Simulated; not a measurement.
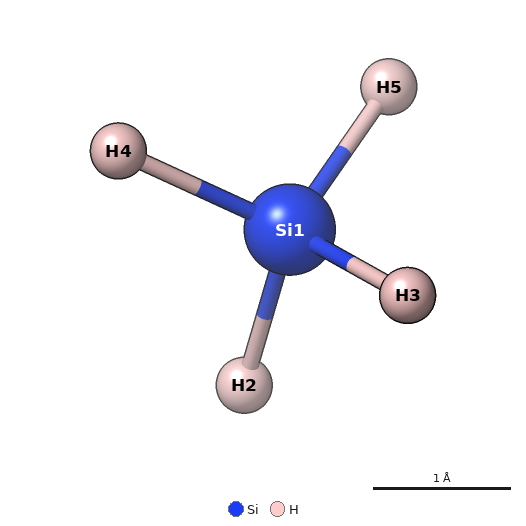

Orthographic view. Distant atoms are faded towards the background colour. The geometry was computed by an optimisation with PBE0-D4/def2-TZVP.

Write a Z-matrix (Å, degrees) in the order of the atom numbers, with these reference atoms: 2 to 1; 3 to 1, 2; 4 to 1, 3, 2; 5 to 1, 3, 2.

```
Si 
H    1   1.485
H    1   1.485   2   109.5
H    1   1.485   3   109.5   2   120.0
H    1   1.485   3   109.5   2  -120.0
```

Time and hardware: the PBE0-D4/def2-TZVP relaxation behind this (5 atoms in its input) needed 0.95 s of wall time on 4 threads (processor not recorded). The program was a development build.
